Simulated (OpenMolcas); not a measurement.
**NClO (nitrosyl chloride): CCSD(T)/6-31G**

What is the energy change on altering one bond length of NClO (nitrosyl chloride) at CCSD(T)/6-31G? 

The calculation is run with OpenMolcas 26.06.

2 further runs of the same task are left out: 1 for a known fault of the program, 1 that didn't finish.

## Step 1: Starting point

The species is NClO (3 atoms), meant as a singlet with charge 0. SMILES: `O=NCl`. The coordinates come from a PBE0-D4/def2-TZVP relaxation.

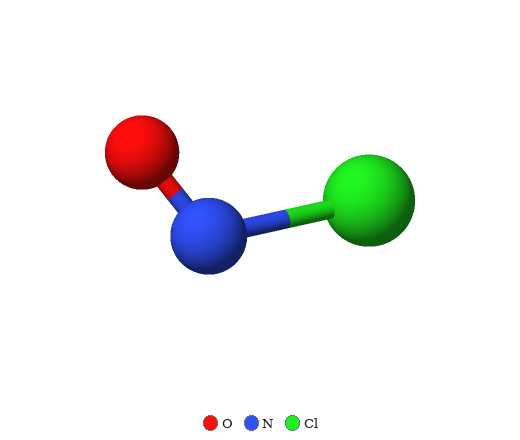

Viewed from a chosen angle; oxygen red, nitrogen blue, chlorine green.

## Step 2: The energy at CCSD(T)/6-31G

File job.inp:

```
* ClNO CCSD(T)

&GATEWAY
  BasLib = $CurrDir
  Coord
  3
  angstrom
  O        1.000080      -0.338330       0.513880
  N        0.052050      -0.599550      -0.035840
  Cl      -1.052130       0.937900      -0.478040
  Basis = 6-31G
  Group = NoSym

&SEWARD

&SCF
  PrOrbitals = 1 1

&RASSCF
  FileOrb = $Project.ScfOrb
  Spin = 1
  Nactel = 0 0 0
  Inactive = 16
  Ras2 = 0
  OutOrbitals = Canonical
  OrbListing = Nothing

&MOTRA
  JobIph
  Frozen = 7

&CCSDT
  CCT
  Triples = 2
  Iterations = 50
  Extrapolation = 5 4
```

The basis set 6-31G is read from a file made from the Basis Set Exchange's data (not shown).

Command:

```bash
export MOLCAS_MEM=1860
pymolcas job.inp > job.log
```

Output:

```text
--- Start Module: gateway ---
[...]
--- Stop Module: gateway /rc=_RC_ALL_IS_WELL_ ---
[...]
      Basis functions           31
[...]
       Convergence after  12 Iterations
[...]
::    Total SCF energy                               -588.5813529173
[...]
      Total spin, S                                     0.0000000000
[...]
      Number of active orbitals                  0
[...]
      Spin quantum number                      0.0
[...]
      Active orbitals                            0
[...]
      Number of CSFs                             1
[...]
      Number of root(s) required                 1
[...]
      Convergence after  4 iterations
[...]
      Natural orbitals and occupation numbers for root  1
      ************************************************************************************************************************
      *                                                    Final results                                                     *
      ************************************************************************************************************************
[...]
::    RASSCF root number  1 Total energy:   -588.58135292
[...]
      Total electronic charge=   32.000000
      Total            charge=   -0.000000
[...]
      Dipole Moment (debye):
      Origin of the operator (angstrom)=   -0.3089    0.2923   -0.1385
                   X=  1.0389E+00               Y= -1.2712E+00               Z=  4.3489E-01           Total=  1.6983E+00
      Quadrupole Moment (debye*angstrom):
[...]
--- Start Module: motra ---
[...]
      *** WARNING: Default frozen orbitals is overwritten by user input.
      *** Default values:   7
[...]
--- Stop Module: motra /rc=_RC_ALL_IS_WELL_ ---
--- Start Module: ccsdt ---
[...]
      Convergence after                    17  Iterations
      Total energy (diff) :    -588.88922896      -0.00000004
[...]
 METHOD                       : CCSD+T(CCSD)+<T3(1)WT1> = CCSD(T)
[...]
       CCSD     =      -588.8892289596286
[...]
--- Stop Module: ccsdt /rc=_RC_ALL_IS_WELL_ ---
[...]
```

It took 2.7 s on 1 thread of Arm Neoverse V1, shared host; peak memory 0.37 GiB.

## Step 3: The distorted shape at the same level

File job.input:

```
>>> EXPORT MOLCAS_PRINT=2

&GATEWAY
 BasLib=$CurrDir
 Coord
 3
 angstrom
 O        0.889688      -0.184621       0.469670
 N       -0.058342      -0.445841      -0.080050
 Cl      -1.052130       0.937900      -0.478040
 Basis=6-31G
 Group=NoSym

&SEWARD

&SCF
 PrOrbitals=1 1

&RASSCF
 FileOrb=$Project.ScfOrb
 Spin=1
 Nactel=0 0 0
 Inactive=16
 Ras2=0
 OutOrbitals=Canonical
 OrbListing=Nothing

&MOTRA
 JobIph
 Frozen=7

&CCSDT
 CCT
 Triples=2
 Iterations=50
 Extrapolation=5 4
```

The basis set 6-31G is read from a file made from the Basis Set Exchange's data (not shown).

Command:

```bash
export MOLCAS_MEM=1860
pymolcas job.input > job.log
```

Output:

```text
--- Start Module: gateway ---
[...]
--- Stop Module: gateway /rc=_RC_ALL_IS_WELL_ ---
[...]
      Basis functions           31
[...]
       Convergence after  12 Iterations
[...]
::    Total SCF energy                               -588.5673280642
[...]
      Total spin, S                                     0.0000000000
[...]
      Number of active orbitals                  0
[...]
      Spin quantum number                      0.0
[...]
      Active orbitals                            0
[...]
      Number of CSFs                             1
[...]
      Number of root(s) required                 1
[...]
      Convergence after  4 iterations
[...]
      Natural orbitals and occupation numbers for root  1
      ************************************************************************************************************************
      *                                                    Final results                                                     *
      ************************************************************************************************************************
[...]
::    RASSCF root number  1 Total energy:   -588.56732806
[...]
      Total electronic charge=   32.000000
      Total            charge=   -0.000000
[...]
      Dipole Moment (debye):
      Origin of the operator (angstrom)=   -0.3598    0.3633   -0.1589
                   X=  1.0460E-01               Y= -2.4844E-01               Z=  3.0838E-02           Total=  2.7132E-01
      Quadrupole Moment (debye*angstrom):
[...]
--- Start Module: motra ---
[...]
      *** WARNING: Default frozen orbitals is overwritten by user input.
      *** Default values:   7
[...]
--- Stop Module: motra /rc=_RC_ALL_IS_WELL_ ---
--- Start Module: ccsdt ---
[...]
      Convergence after                    15  Iterations
      Total energy (diff) :    -588.86312479      -0.00000003
[...]
 METHOD                       : CCSD+T(CCSD)+<T3(1)WT1> = CCSD(T)
[...]
       CCSD     =      -588.8631247935327
[...]
--- Stop Module: ccsdt /rc=_RC_ALL_IS_WELL_ ---
[...]
```

Wall time 2.7 s (1 thread of Arm Neoverse V1, shared host); peak memory 0.37 GiB.

## Step 4: Outcome

At CCSD(T)/6-31G, 7 core orbitals frozen:

| quantity | value |
| --- | --- |
| first shape: total energy | -588.90306 Eh |
| first shape: dipole moment (mean-field density) | 1.70 D |
| first shape: HOMO energy (Hartree–Fock orbitals) | -11.86 eV |
| first shape: LUMO energy (Hartree–Fock orbitals) | 0.71 eV |
| first shape: HOMO–LUMO gap (Hartree–Fock orbitals) | 12.57 eV |
| first shape: correlation energy (7 core orbitals frozen) | -321.7 mEh |
| first shape: (T) correction | -13.84 mEh |
| distorted shape: total energy | -588.87439 Eh |
| distorted shape: dipole moment (mean-field density) | 0.27 D |
| distorted shape: HOMO energy (Hartree–Fock orbitals) | -12.09 eV |
| distorted shape: LUMO energy (Hartree–Fock orbitals) | 1.38 eV |
| distorted shape: HOMO–LUMO gap (Hartree–Fock orbitals) | 13.46 eV |
| distorted shape: correlation energy (7 core orbitals frozen) | -307.1 mEh |
| distorted shape: (T) correction | -11.26 mEh |
| energy change with the N2–Cl3 bond shortened from 1.944 to 1.749 Å | 0.780 eV |

**Reading.** With the N2–Cl3 bond shortened from 1.944 to 1.749 Å the energy rises by 0.78 eV (75.3 kJ/mol). The first shape isn't relaxed at this level, so the change isn't measured from a minimum. The triples (first shape) make up 4.3 % of the correlation energy. The triples (distorted shape) make up 3.7 % of the correlation energy.
